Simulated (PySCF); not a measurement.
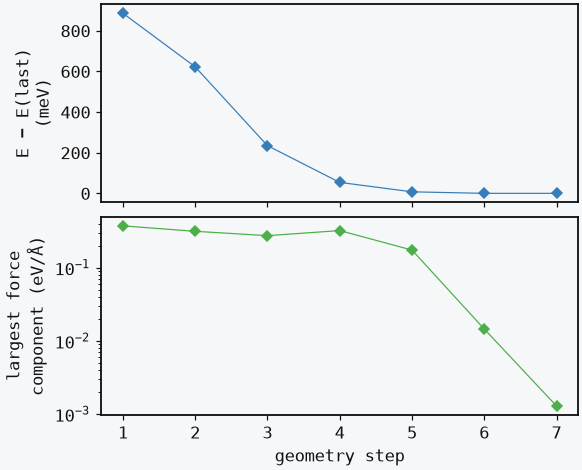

History of a geometry optimisation. The start has point group D3d.

The run: OsH6 molecule, multiplicity 3, by UKS-based PBE0, Os def2-TZVP with ECP60, H def2-TZVP; non-relativistic Hamiltonian with scalar-relativistic core potentials; density fitting (PySCF 2.14.0).

How did the optimisation end?

The optimisation met its thresholds at geometry 7, counting the start as the first. The energy fell by about 890 meV from the first step to the last. The largest force component goes from about 0.37 eV/Å at the start to 1.3 × 10⁻³ eV/Å at the end.

By which step was nine tenths of the energy gained?

By step 4 of 7.

Cost: the PySCF run behind this (7 atoms in its input) took 9.3 s of wall time on 4 threads (processor not recorded).
